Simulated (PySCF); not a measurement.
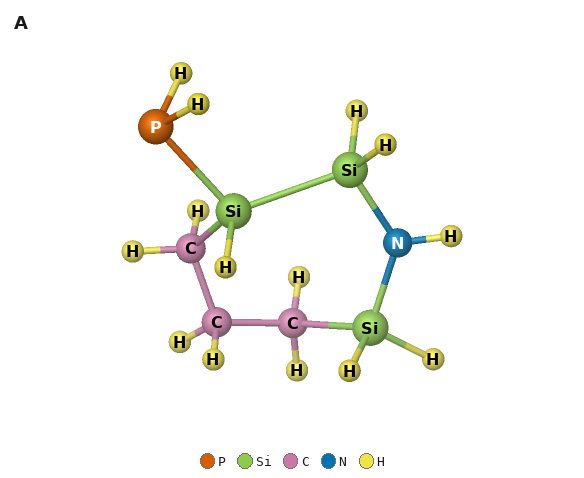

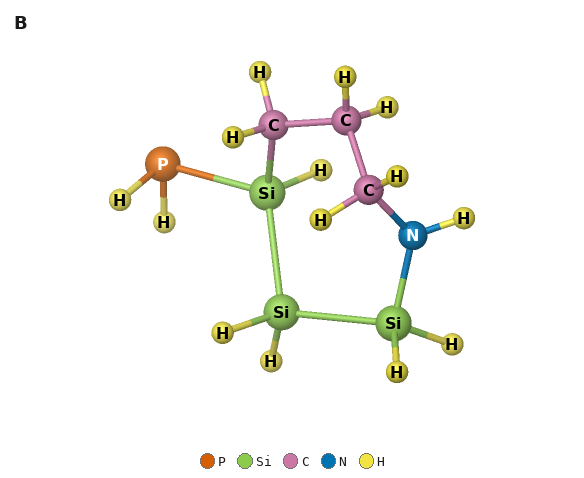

2 stationary structures of one formula. Geometries: GFN2-xTB. Electronic energies: PBE0/pcSseg-1 (PySCF 2.14.0), without zero-point energy. No frequency run is at hand to confirm each as a minimum.

**How are they related?**

They are constitutional isomers of C3H14NPSi3: A `P[Si@H]1CCC[SiH2]N[SiH2]1`, B `P[Si@H]1CCCN[SiH2][SiH2]1`.

**Which structure is the most stable?**

A is lowest; B lies 85.4 kJ/mol above it.

The geometry is semi-empirical. Around P, Si such bond lengths and angles can be off by a tenth of an ångström or more and by several degrees, and values that hang on the shape move with them.

Of two timed runs behind this (PBE0/pcSseg-1 NMR shielding; inputs of 22 atoms), the shorter took 99 s of wall time and the longer 1.7 min, on one thread of Arm Neoverse N1. The hosts were shared with other jobs.
